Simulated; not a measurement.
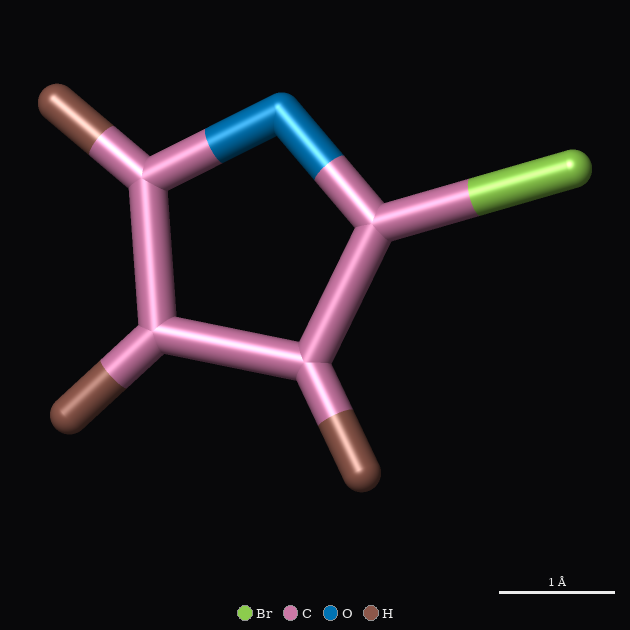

The picture shows the input geometry.

Input:

```yaml
crystal:
  periodic: [false, false, false]
  atoms:
    - {symbol: Br, position_ang: [0.703251, 1.067001, -2.694752]}
    - {symbol: C, position_ang: [0.258946, 0.419194, -1.020039]}
    - {symbol: C, position_ang: [0.657162, -0.686524, -0.348646]}
    - {symbol: C, position_ang: [-0.035432, -0.637496, 0.897971]}
    - {symbol: C, position_ang: [-0.787078, 0.486046, 0.872891]}
    - {symbol: O, position_ang: [-0.614890, 1.144995, -0.300945]}
    - {symbol: H, position_ang: [1.350292, -1.432880, -0.698445]}
    - {symbol: H, position_ang: [0.023799, -1.350660, 1.704408]}
    - {symbol: H, position_ang: [-1.467549, 0.944025, 1.570457]}
basis:
  gaussian: {orbitals: "6-31G*"}
hamiltonian: {xc: {name: BLYP}, dispersion: d3bj}
md: {timestep: 0.5 fs, n_steps: 50, ensemble: nvt_nose_hoover, temperature: 1500, initial_velocities: maxwell_boltzmann, seed: 996}
```

It was started with:

```sh
dft run in.yaml --threads 4 --pin off --events-out ev --progress --plain --max-ram 10444MiB
```

Output (its end):

```
mean field -76278.90083858 eV, -2803.1979021218 hartree, gradient 1.9e-5 eV, S^2 0.000000; 1 other end points of the search recorded, 0 dependent functions left out
the calculation of the forces begins
reference -76278.90112823 eV, -2803.1979127664 hartree; 35, 35 occupied and 81, 81 virtual orbitals, 1269 factors
md step    50: t =    25.00 fs  T =   859.4 K  F+E_penalty+E_count = -76279.38704563 eV  E_kin = 0.777564 eV  conserved = -76278.62845478 eV  (53 SCF iters, 3 dispersion substeps)
Total energy: -76279.38733528 eV, -2803.2157805458 hartree
Atom 0 at     0.746968     1.066134    -2.689466 Å, force    -0.489736     0.114977    -0.117438 eV/Å
Atom 1 at    -0.016452     0.354288    -1.070993 Å, force     1.232845     0.943071    -2.527897 eV/Å
Atom 2 at     0.552817    -0.654482    -0.398848 Å, force     2.645677    -2.934612    -2.390353 eV/Å
Atom 3 at     0.111036    -0.628382     0.933578 Å, force    -0.740088     1.323828    -0.760271 eV/Å
Atom 4 at    -0.703652     0.503007     0.926593 Å, force    -0.529372     0.133024     1.511704 eV/Å
Atom 5 at    -0.748058     1.142049    -0.293794 Å, force    -0.637590     0.184313     0.510016 eV/Å
Atom 6 at     1.276134    -1.319380    -1.018046 Å, force    -1.084100     0.718030     1.687282 eV/Å
Atom 7 at     0.479714    -1.324073     1.647580 Å, force    -0.283947    -0.325428     1.110480 eV/Å
Atom 8 at    -1.415597     1.000343     1.555543 Å, force    -0.113690    -0.157204     0.976477 eV/Å
Dipole moment:     0.009557    -0.206696     0.344539 e Å
```

The run converged.

Run time: the run behind this (9 atoms in its input) took 66 s of wall time on 4 threads of Arm Neoverse V2. The host was shared, and the program was a development build.
